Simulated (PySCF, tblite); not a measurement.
# C8H11BO: geometry, infrared bands and NMR shifts

What infrared bands and NMR shifts should C8H11BO (`BCO/C(C#C)=C/C(=C)C`) show?

Computed with tblite 0.8.0 and PySCF 2.14.0, with density-fitted response routines of our own, on a single molecule in the gas phase. Atoms are numbered from 0 throughout.

## 1. The starting structure

21 atoms, charge 0, multiplicity 1; geometry from: force field or distance geometry start.

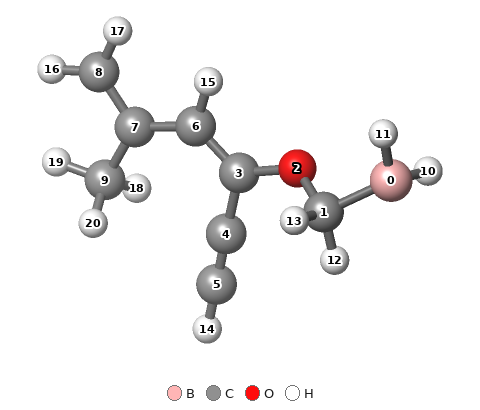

As it starts; boron pink, carbon grey, oxygen red, hydrogen white, atoms numbered.

## 2. Optimising the geometry with GFN2-xTB

Job settings and geometry (Å):

```
{"job": {"kind": "relax", "xc": "GFN2-xTB", "basis": "xTB"}, "charge": 0, "multiplicity": 1}
B      4.011100     0.881000    -0.642900
C      2.839700     0.244100     0.256000
O      1.692100     0.363000    -0.483800
C      0.405000    -0.032300    -0.149100
C      0.251900    -1.360600     0.388600
C      0.140300    -2.471800     0.815500
C     -0.658600     0.723600    -0.270600
C     -2.000900     0.406200     0.061800
C     -2.917600     1.367100    -0.169200
C     -2.554700    -0.850300     0.616900
H      4.127600     0.315100    -1.696000
H      3.913800     2.060900    -0.749600
H      3.117200    -0.805000     0.479700
H      2.845500     0.800600     1.207200
H      0.033800    -3.443700     1.208100
H     -0.462500     1.731000    -0.666300
H     -3.967400     1.188800     0.060900
H     -2.593000     2.314900    -0.579600
H     -2.392900    -1.643800    -0.132200
H     -3.651400    -0.698100     0.758200
H     -2.188000    -1.073800     1.627400
```

On the command line:

```bash
OMP_NUM_THREADS=1 python probes_run.py task.json out
```

One launch serves the whole session: the jobs run in the order shown.

Log:

```text
step      E/eV     max force
  0    -757.94025    3.697
  1    -758.27714    2.858
  2    -758.39832    4.932
  3    -758.55857    1.785
  4    -758.67556    1.006
  5    -758.75946    0.535
  6    -758.78105    0.464
  7    -758.79621    0.300
  8    -758.81417    0.380
  9    -758.83188    0.347
 10    -758.84515    0.271
 11    -758.85630    0.260
 12    -758.86646    0.230
 13    -758.87514    0.222
 14    -758.88154    0.235
 15    -758.88664    0.210
 16    -758.89160    0.240
 17    -758.89657    0.263
 18    -758.90133    0.183
 19    -758.90599    0.168
 20    -758.91064    0.176
 21    -758.91502    0.187
 22    -758.91893    0.141
 23    -758.92259    0.156
 24    -758.92656    0.150
 25    -758.93143    0.200
 26    -758.93718    0.209
 27    -758.94264    0.164
 28    -758.94658    0.142
 29    -758.94959    0.139
 30    -758.95273    0.155
 31    -758.95610    0.154
 32    -758.95948    0.125
 33    -758.96243    0.164
 34    -758.96468    0.103
 35    -758.96627    0.236
 36    -758.96764    0.091
 37    -758.96892    0.127
 38    -758.97023    0.179
 39    -758.97137    0.153
 40    -758.97227    0.073
 41    -758.97287    0.056
 42    -758.97341    0.082
 43    -758.97408    0.098
 44    -758.97494    0.080
 45    -758.97603    0.081
 46    -758.97737    0.125
 47    -758.97894    0.183
 48    -758.98070    0.163
 49    -758.98258    0.095
 50    -758.98446    0.114
 51    -758.98637    0.199
 52    -758.98822    0.193
 53    -758.98978    0.105
 54    -758.99109    0.075
 55    -758.99227    0.103
 56    -758.99334    0.135
 57    -758.99434    0.112
 58    -758.99535    0.059
 59    -758.99628    0.097
 60    -758.99667    0.202
 61    -758.99846    0.125
 62    -758.99985    0.066
 63    -759.00201    0.091
 64    -759.00405    0.185
 65    -759.00691    0.264
 66    -759.01057    0.253
 67    -759.01899    0.147
 68    -759.02356    0.211
 69    -759.03177    0.464
 70    -759.01917    0.870
 71    -759.04702    0.358
 72    -759.05624    0.295
 73    -759.07695    0.407
 74    -759.08431    0.151
 75    -759.08972    0.140
 76    -759.10167    0.193
 77    -759.11065    0.244
 78    -759.12353    0.232
 79    -759.13232    0.222
 80    -759.13825    0.200
 81    -759.14155    0.194
 82    -759.14555    0.126
 83    -759.14884    0.139
 84    -759.15371    0.141
 85    -759.15715    0.168
 86    -759.16121    0.140
 87    -759.16409    0.116
 88    -759.16664    0.116
 89    -759.16970    0.122
 90    -759.17323    0.136
 91    -759.17702    0.129
 92    -759.17995    0.089
 93    -759.18196    0.099
 94    -759.18350    0.117
 95    -759.18473    0.081
 96    -759.18587    0.106
 97    -759.18682    0.090
 98    -759.18801    0.063
 99    -759.18859    0.050
100    -759.18919    0.049
101    -759.18951    0.047
102    -759.18989    0.042
103    -759.19042    0.052
104    -759.19113    0.063
105    -759.19178    0.057
106    -759.19240    0.063
107    -759.19317    0.071
108    -759.19436    0.103
109    -759.19605    0.115
110    -759.19758    0.088
111    -759.19861    0.064
112    -759.19927    0.063
113    -759.19985    0.056
114    -759.20057    0.071
115    -759.20140    0.057
116    -759.20206    0.072
117    -759.20268    0.086
118    -759.20349    0.078
119    -759.20455    0.067
120    -759.20529    0.055
121    -759.20574    0.057
122    -759.20611    0.046
123    -759.20642    0.039
124    -759.20668    0.030
125    -759.20687    0.035
126    -759.20705    0.034
127    -759.20728    0.045
128    -759.20759    0.062
129    -759.20796    0.057
130    -759.20833    0.035
131    -759.20865    0.033
132    -759.20896    0.037
133    -759.20929    0.044
134    -759.20963    0.047
135    -759.20991    0.035
136    -759.21012    0.025
137    -759.21028    0.028
138    -759.21045    0.041
139    -759.21062    0.041
140    -759.21081    0.039
141    -759.21099    0.033
142    -759.21114    0.031
143    -759.21125    0.022
144    -759.21136    0.030
145    -759.21149    0.025
146    -759.21159    0.025
147    -759.21166    0.017
148    -759.21170    0.017
149    -759.21174    0.016
150    -759.21178    0.022
151    -759.21183    0.020
152    -759.21189    0.020
153    -759.21196    0.020
154    -759.21201    0.018
155    -759.21205    0.013
156    -759.21209    0.011
157    -759.21212    0.012
158    -759.21214    0.010
159    -759.21215    0.008
```

The steps of the relaxation: (not every step is listed)

| step | energy from step 0 (eV) | largest force (eV/Å) |
| --- | --- | --- |
| 0 | 0.0000 | 3.6968 |
| 1 | -0.3369 | 2.8576 |
| 2 | -0.4581 | 4.9321 |
| 3 | -0.6183 | 1.7854 |
| 4 | -0.7353 | 1.0056 |
| 5 | -0.8192 | 0.5348 |
| 6 | -0.8408 | 0.4636 |
| 7 | -0.8560 | 0.3000 |
| 8 | -0.8739 | 0.3795 |
| 22 | -0.9787 | 0.1413 |
| 36 | -1.0274 | 0.0908 |
| 50 | -1.0442 | 0.1143 |
| 64 | -1.0638 | 0.1848 |
| 78 | -1.1833 | 0.2317 |
| 92 | -1.2397 | 0.0895 |
| 106 | -1.2522 | 0.0631 |
| 120 | -1.2650 | 0.0549 |
| 134 | -1.2694 | 0.0467 |
| 148 | -1.2714 | 0.0173 |
| 154 | -1.2718 | 0.0178 |
| 155 | -1.2718 | 0.0127 |
| 156 | -1.2718 | 0.0114 |
| 157 | -1.2719 | 0.0116 |
| 158 | -1.2719 | 0.0103 |
| 159 | -1.2719 | 0.0077 |

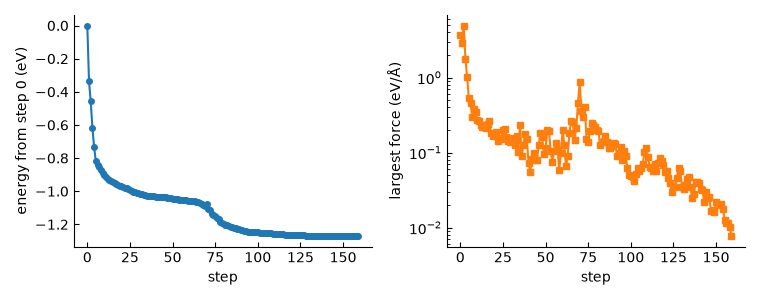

Energy and force, step by step.

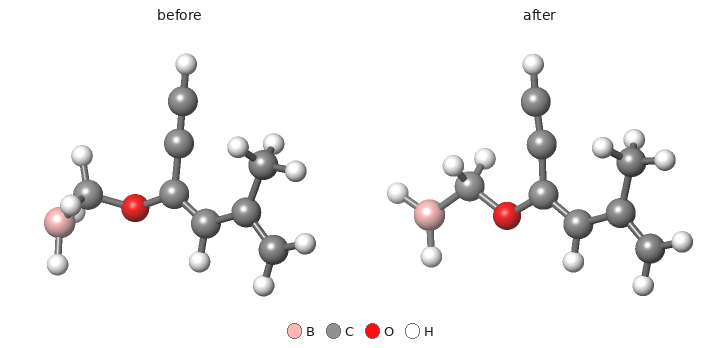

Before and after, at one scale.

Distances of close pairs at the start and the end, largest changes first:

| bond | before (Å) | after (Å) | change (Å) |
| --- | --- | --- | --- |
| C1–O2 | 1.371 | 1.419 | +0.048 |
| C3–C6 | 1.310 | 1.352 | +0.041 |
| B0–C1 | 1.608 | 1.569 | -0.039 |
| B0–H10 | 1.201 | 1.166 | -0.035 |
| C9–H19 | 1.116 | 1.087 | -0.029 |
| C3–C4 | 1.441 | 1.415 | -0.026 |
| B0–H11 | 1.189 | 1.165 | -0.024 |
| C6–C7 | 1.419 | 1.443 | +0.024 |

The end geometry stands in the next job.

## 3. Infrared spectrum with GFN2-xTB

Job settings and geometry (Å):

```
{"job": {"kind": "ir", "xc": "GFN2-xTB", "basis": "xTB"}, "charge": 0, "multiplicity": 1}
B      3.982250     0.801170    -0.584668
C      2.696242     0.000994    -0.175609
O      1.493374     0.729636    -0.364906
C      0.307331     0.141318    -0.005021
C      0.348142    -1.162211     0.544449
C      0.524723    -2.261649     1.000462
C     -0.812557     0.871406    -0.204391
C     -2.189564     0.537787     0.068120
C     -3.145616     1.435356    -0.194860
C     -2.537623    -0.803093     0.641559
H      5.009165     0.260565    -0.467339
H      3.907281     1.892909    -0.982959
H      2.647733    -0.945814    -0.738891
H      2.779764    -0.307874     0.879799
H      0.594270    -3.226938     1.405935
H     -0.645093     1.851308    -0.631450
H     -4.184854     1.228639    -0.006725
H     -2.917548     2.404390    -0.604486
H     -2.187539    -1.599478    -0.012189
H     -3.614263    -0.894996     0.761034
H     -2.064539    -0.936485     1.612709
```

Log:

```text
mode    cm-1     km/mol
  1      45.0      0.00
  2      57.9      1.32
  3      66.9      3.24
  4     118.4      0.46
  5     147.6      0.07
  6     171.8      0.54
  7     216.0      0.13
  8     222.6      8.61
  9     227.1      2.17
 10     248.0      0.33
 11     321.0      0.96
 12     350.1      0.63
 13     399.0      0.70
 14     491.1      0.29
 15     498.6      2.06
 16     527.1      1.92
 17     561.0      0.22
 18     613.6     16.68
 19     660.5     23.15
 20     681.5      0.74
 21     703.8      2.73
 22     765.7      3.71
 23     814.1     24.92
 24     854.6    171.42
 25     861.7     53.72
 26     866.4      2.75
 27     919.6      6.40
 28     955.6     12.37
 29     981.1      4.31
 30    1034.2      3.45
 31    1040.2      3.48
 32    1082.6     22.37
 33    1166.4    375.86
 34    1176.7    111.31
 35    1188.1     17.41
 36    1292.6     10.49
 37    1305.9     26.00
 38    1340.2     46.15
 39    1400.0      5.96
 40    1423.1      2.94
 41    1431.4     37.45
 42    1479.0      4.51
 43    1486.9      4.28
 44    1609.9     92.95
 45    1652.2      6.34
 46    2227.3     13.86
 47    2669.7     89.60
 48    2721.9     87.53
 49    2823.6     35.80
 50    2865.7     51.95
 51    3018.8     29.14
 52    3030.4     12.61
 53    3042.4     30.82
 54    3075.2     21.55
 55    3107.9     21.58
 56    3133.6     53.18
 57    3391.0      7.82
```

Which atoms move in the most intense modes:

| cm⁻¹ | km/mol | atoms |
| --- | --- | --- |
| 855 | 171.4 | H11 30 %, B0 27 %, H10 24 % |
| 862 | 53.7 | H17 34 %, H16 30 %, C8 22 % |
| 1166 | 375.9 | C3 22 %, H10 20 %, H11 16 %, O2 15 % |
| 1177 | 111.3 | H10 18 %, C3 17 %, O2 16 %, H11 16 % |
| 1610 | 93.0 | C6 49 %, C3 45 % |
| 2670 | 89.6 | H10 65 %, H11 30 % |
| 2722 | 87.5 | H11 62 %, H10 27 %, B0 11 % |
| 3134 | 53.2 | H16 52 %, H17 38 % |

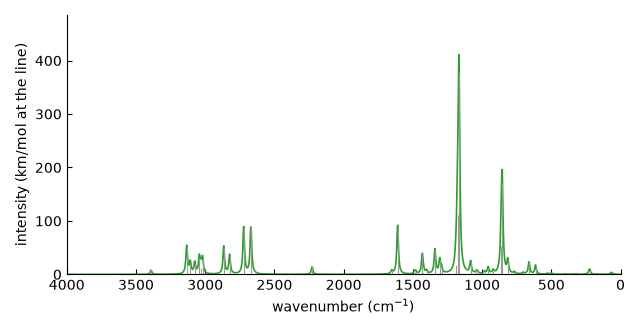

The infrared spectrum from these modes, unscaled. Lines are broadened to a width of 14 cm⁻¹ (Lorentzian).

## 4. Nuclear shieldings: PBE0/pcSseg-1

Same as in step 3 but for these lines:

```diff
@@ -1,2 +1,2 @@
-{"job": {"kind": "ir", "xc": "GFN2-xTB", "basis": "xTB"}, "charge": 0, "multiplicity": 1}
+{"job": {"kind": "nmr", "xc": "PBE0", "basis": "pcSseg-1"}, "charge": 0, "multiplicity": 1}
 B      3.982250     0.801170    -0.584668
```

Level: GIAO PBE0/pcSseg-1 NMR shielding, non-relativistic, gas phase.

Log:

```text
coarse grid: 17680 points
cycle   1  E = -410.6831747718  dE =  1.373e+00  |g| = 6.288e-01  |ddm| = 4.348e+00
cycle   2  E = -410.6377927223  dE =  4.538e-02  |g| = 8.013e-01  |ddm| = 1.576e+00
cycle   3  E = -410.7681464275  dE = -1.304e-01  |g| = 1.308e-01  |ddm| = 9.369e-01
cycle   4  E = -410.7718396187  dE = -3.693e-03  |g| = 4.885e-02  |ddm| = 1.843e-01
cycle   5  E = -410.7722817918  dE = -4.422e-04  |g| = 2.870e-02  |ddm| = 6.417e-02
cycle   6  E = -410.7724674039  dE = -1.856e-04  |g| = 6.164e-03  |ddm| = 2.503e-02
cycle   7  E = -410.7724760321  dE = -8.628e-06  |g| = 2.265e-03  |ddm| = 6.836e-03
final grid: 171176 points
cycle   8  E = -410.8433303169  dE = -6.557e-05  |g| = 1.213e-02  |ddm| = 7.112e-02
cycle   9  E = -410.8432930539  dE =  3.726e-05  |g| = 1.832e-02  |ddm| = 2.520e-02
cycle  10  E = -410.8433600306  dE = -6.698e-05  |g| = 3.106e-03  |ddm| = 1.693e-02
cycle  11  E = -410.8433623142  dE = -2.284e-06  |g| = 8.418e-04  |ddm| = 3.139e-03
cycle  12  E = -410.8433624688  dE = -1.546e-07  |g| = 2.501e-04  |ddm| = 8.650e-04
cycle  13  E = -410.8433624815  dE = -1.271e-08  |g| = 9.048e-05  |ddm| = 2.496e-04
cycle  14  E = -410.8433624835  dE = -1.942e-09  |g| = 2.791e-05  |ddm| = 1.127e-04
cycle  15  E = -410.8433624837  dE = -2.095e-10  |g| = 9.692e-06  |ddm| = 3.800e-05
converged SCF energy = -410.8433624837

GIAO shielding tensors (ppm)
atom      isotropic    diamagn.    paramagn.     s11        s22        s33       span
  0 B       12.279     189.622    -177.342    -63.918    -26.581    127.337    191.255
  1 C      109.340     245.757    -136.417     89.812     98.415    139.794     49.982
  2 O      222.918     398.848    -175.930    150.503    244.302    273.951    123.447
  3 C       41.375     251.633    -210.258    -35.627     63.971     95.779    131.406
  4 C      103.814     261.817    -158.004     10.778     11.639    289.024    278.246
  5 C       83.898     261.149    -177.251     20.452     51.738    179.503    159.050
  6 C       56.148     256.380    -200.231    -36.943     71.590    133.798    170.741
  7 C       39.051     258.196    -219.145    -75.352     26.246    166.261    241.613
  8 C       64.074     250.023    -185.949    -32.533     85.825    138.930    171.463
  9 C      161.571     246.510     -84.938    151.384    157.584    175.746     24.362
 10 H       23.936      27.513      -3.577     16.291     27.259     28.257     11.966
 11 H       23.594      28.736      -5.142     15.535     27.321     27.927     12.392
 12 H       26.873      29.137      -2.264     23.265     25.015     32.338      9.073
 13 H       26.867      28.995      -2.129     23.169     25.277     32.155      8.986
 14 H       28.220      34.590      -6.371     24.449     25.545     34.665     10.216
 15 H       25.106      35.883     -10.777     22.543     22.817     29.959      7.416
 16 H       26.593      29.120      -2.527     23.636     25.215     30.929      7.293
 17 H       26.567      31.409      -4.842     23.700     25.185     30.816      7.116
 18 H       29.127      30.015      -0.888     24.491     29.556     33.334      8.842
 19 H       29.833      28.404       1.429     25.627     28.908     34.963      9.336
 20 H       29.117      29.804      -0.687     24.532     29.468     33.350      8.818
```

Wall time 66 s (1 thread of Arm Neoverse V2, shared host); peak memory 1 GiB.

Shifts follow as δ = σ(reference) − σ, with reference shieldings (ppm) from runs at the same level and on the same kind of geometry: 1H TMS 31.72, 13C TMS 186.9, 17O H2O 336.1, 11B BF3·OEt2 100.1. The references are single molecules in the gas phase, so shifts against H2O, NH3, PH3, H3PO4 or CFCl3 are not on the usual liquid scales and can be off by tens of ppm. Atoms listed in one row are averaged.

| atoms | environment | σ (ppm) | δ (ppm) | δ scaled to CDCl3 |
| --- | --- | --- | --- | --- |
| C7 | fully substituted alkene carbon | 39.1 | 147.9 | 142.4 |
| C3 | alkene carbon bearing oxygen | 41.4 | 145.6 | 140.1 |
| C6 | β carbon of an enol-ether or enamine type C=C | 56.1 | 130.8 | 125.7 |
| C8 | terminal =CH2 carbon | 64.1 | 122.9 | 118.0 |
| C5 | terminal alkyne carbon | 83.9 | 103.0 | 98.6 |
| C4 | alkyne carbon | 103.8 | 83.1 | 79.2 |
| C1 | sp3 CH2 bonded to B and O | 109.3 | 77.6 | 73.8 |
| C9 | allylic methyl carbon | 161.6 | 25.4 | 22.8 |
| H10, H11 | hydrogen on a boron bonded to C | 23.77 | 7.95 | – |
| H15 | hydrogen on a β carbon of an enol-ether or enamine type C=C | 25.11 | 6.61 | 6.34 |
| H17 | hydrogen on a terminal =CH2 carbon | 26.57 | 5.15 | 4.96 |
| H16 | hydrogen on a terminal =CH2 carbon | 26.59 | 5.12 | 4.94 |
| H12, H13 | hydrogen on an sp3 CH2 bonded to B and O | 26.87 | 4.85 | 4.68 |
| H14 | hydrogen on a terminal alkyne carbon | 28.22 | 3.50 | 3.40 |
| H18, H19, H20 | hydrogen on an allylic methyl carbon | 29.36 | 2.36 | 2.33 |
| B0 | boron bonded to C, 2 H | 12.3 | 87.8 | – |
| O2 | ether oxygen | 222.9 | 113.2 | – |

The scaled column applies a straight-line fit of computed shieldings to shifts measured in CDCl3 (root-mean-square error 0.16 ppm for H, 1.9 ppm for C).

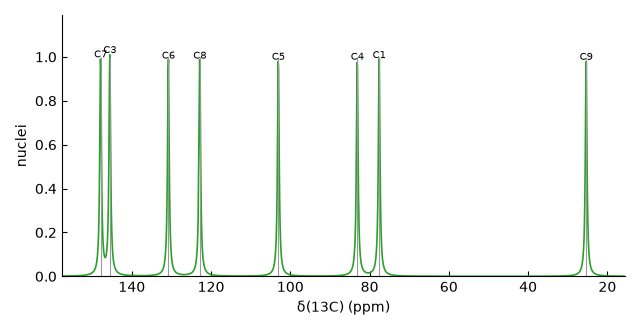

13C lines at the computed shifts, without couplings. Lines are broadened to a width of 0.49 ppm (Lorentzian).

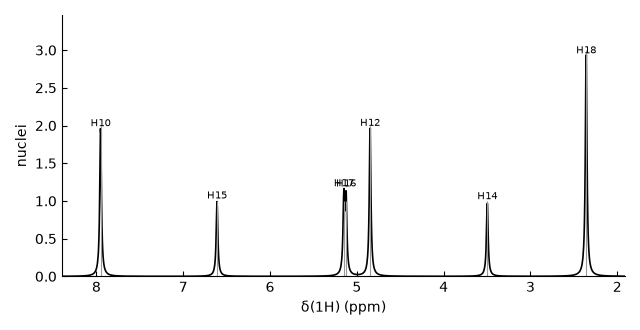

1H lines at the computed shifts, without couplings. Lines are broadened to a width of 0.02 ppm (Lorentzian).

Charges from the same density, by scheme (e):

| atoms | Mulliken | IAO | Hirshfeld | ESP fit |
| --- | --- | --- | --- | --- |
| B0 | 0.21 | 0.09 | 0.17 | 0.38 |
| C1 | -0.15 | -0.21 | -0.07 | 0.16 |
| O2 | -0.49 | -0.33 | -0.11 | -0.47 |
| C3 | 0.19 | 0.17 | 0.07 | 0.52 |
| C4 | 0.15 | -0.05 | -0.03 | -0.05 |
| C5 | -0.27 | -0.22 | -0.08 | -0.42 |
| C6 | -0.05 | -0.18 | -0.07 | -0.63 |
| C7 | -0.44 | 0.03 | 0.01 | 0.47 |
| C8 | -0.06 | -0.34 | -0.11 | -0.64 |
| C9 | -0.12 | -0.42 | -0.12 | -0.58 |

IAO charges:

B0 0.09; C1 -0.21; O2 -0.33; C3 0.17; C4 -0.05; C5 -0.22; C6 -0.18; C7 0.03; C8 -0.34; C9 -0.42; H10 0.01; H11 0.03; H12 0.16; H13 0.16; H14 0.21; H15 0.16; H16 0.15; H17 0.14; H18 0.15; H19 0.14; H20 0.15

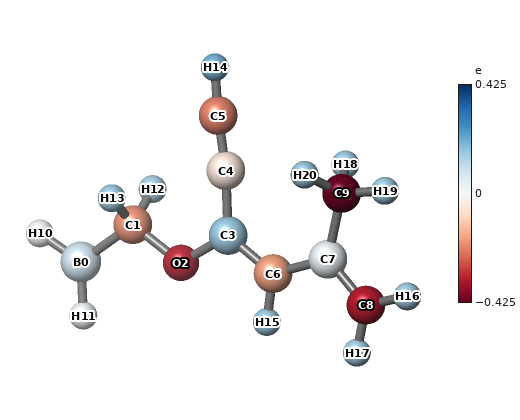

IAO charges, as colours on the atoms.

Mayer bond orders: B0–C1 1.02, C1–O2 0.83, O2–C3 1.01, C3–C4 0.98, C4–C5 2.46, C3–C6 1.70, C6–C7 1.11, C7–C8 1.88, C7–C9 1.07.

Orbitals, density, ELF and potential are computed afterwards from the orbital file.

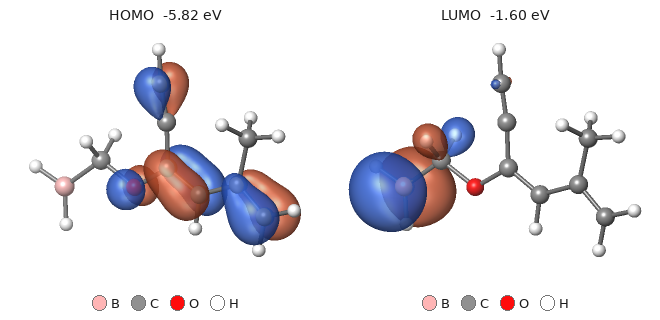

PBE0/pcSseg-1 orbitals near the gap, drawn at the value that encloses 70 % of each; the two colours are the two signs.

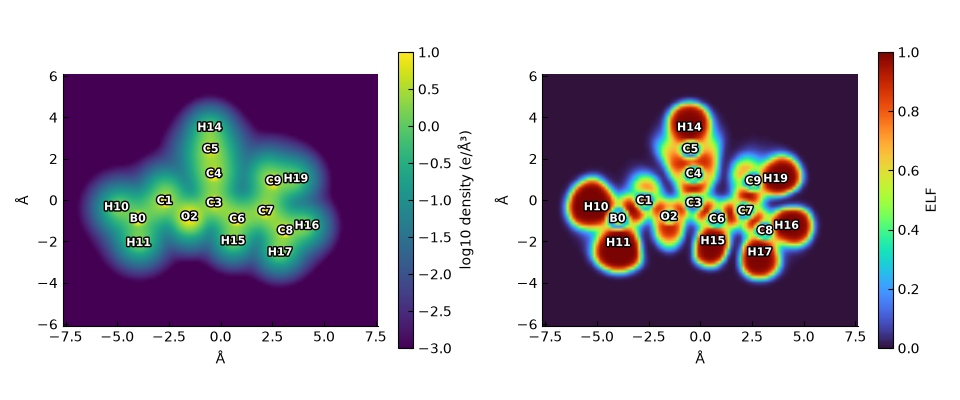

Density (left) and ELF (right) in a plane through or near 17 of the atoms.

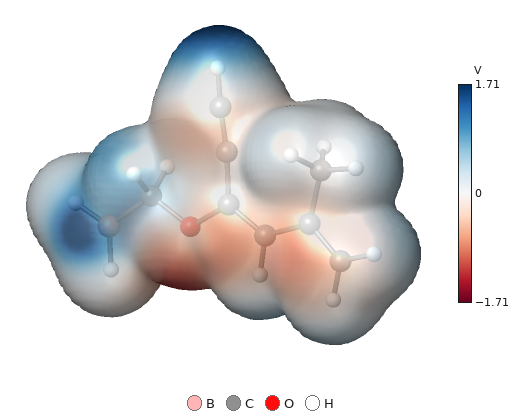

Electrostatic potential on the surface of density 0.002 e/bohr³; red is low, blue high. It runs from -1.14 V near O2 to 1.71 V near B0.

## 5. Results

```
                                                              quantity                                                    value
                             strongest single infrared mode (GFN2-xTB)                                    1166 cm⁻¹, 376 km/mol
                                          zero-point energy (GFN2-xTB)                                           100.9 kcal/mol
                                13C shifts against TMS (PBE0/pcSseg-1)  147.9, 145.6, 130.8, 122.9, 103.0, 83.1, 77.6, 25.4 ppm
1H shifts against TMS (PBE0/pcSseg-1, means over atoms taken as alike)             7.95, 6.61, 5.15, 5.12, 4.85, 3.50, 2.36 ppm
                           11B shifts against BF3·OEt2 (PBE0/pcSseg-1)                                                 87.8 ppm
                                17O shifts against H2O (PBE0/pcSseg-1)                                                113.2 ppm
                                 surface potential, least and greatest                                       -1.14 V and 1.71 V
```

In words: Relaxing lowered the energy by 1.272 eV in 159 steps; the close pair that moved most is C1–O2, from 1.371 to 1.419 Å. All 57 modes are real, so the xTB geometry is a minimum. The strongest single mode, at 1166 cm⁻¹, is spread over several atoms, C3, H10, H11, O2 among them. Unscaled tight-binding wavenumbers are off by several per cent, some by more. Its intensities can rank the bands wrongly. At PBE0/pcSseg-1: The widest tensor belongs to C4: span 278 ppm, with a paramagnetic part of -158 ppm. By nearest atom (PBE0/pcSseg-1), the HOMO sits on C6, C8 about 19 % each; C3 15 % and the LUMO on B0 51 %; H10, H11 about 15 % each.
